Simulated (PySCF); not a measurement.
C4N4O4Si (Si(NCO)4)

| atom | x (Å) | y (Å) | z (Å) |
| --- | --- | --- | --- |
| Si | 0.0029 | -0.0117 | 0.0048 |
| N | 0.0392 | 0.2192 | 1.6817 |
| C | 0.0795 | 0.3528 | 2.8722 |
| O | 0.1160 | 0.4856 | 4.0275 |
| N | 1.5840 | -0.1078 | -0.5933 |
| C | 2.6981 | -0.1299 | -1.0350 |
| O | 3.7796 | -0.1549 | -1.4628 |
| N | -0.7942 | 1.2926 | -0.7226 |
| C | -1.3283 | 2.2158 | -1.2694 |
| O | -1.8493 | 3.1124 | -1.7965 |
| N | -0.8187 | -1.4490 | -0.3475 |
| C | -1.4397 | -2.4514 | -0.5629 |
| O | -2.0385 | -3.4260 | -0.7741 |

Geometry: PBE0-D3(BJ)/def2-SVP.

Level of theory: PBE0/pcSseg-1, SCF density, gas phase, non-relativistic (PySCF).

> Predict the electron density and electron localisation function between the atoms.

C–O (1.16 Å): the density is about 3.6 e/Å³ at the midpoint; the ELF peaks at about 0.85 between the atoms: a short, multiple covalent bond.
C–N (1.20 Å): ρ at the midpoint is about 3 e/Å³; the ELF peaks at about 0.85 between the atoms; a multiple bond.
Si–N (1.69 Å): ρ is about 1.1 e/Å³ halfway; the ELF peaks at about 0.90 between the atoms: a shared but strongly polarised pair.

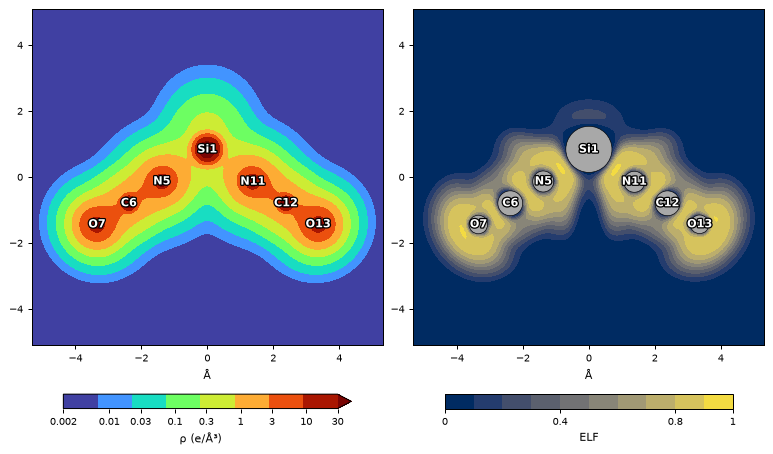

Computed electron density and electron localisation function on the plane of atoms N5, Si1 and N11, in this order. Grey discs cover the atomic cores in the ELF map. 

Run time: the PBE0/pcSseg-1 NMR shielding run behind this (13 atoms in its input) took 57 s of wall time on 2 threads of Intel Xeon Platinum 8259CL, with a peak memory of 2.1 GiB. The host was shared with other jobs.
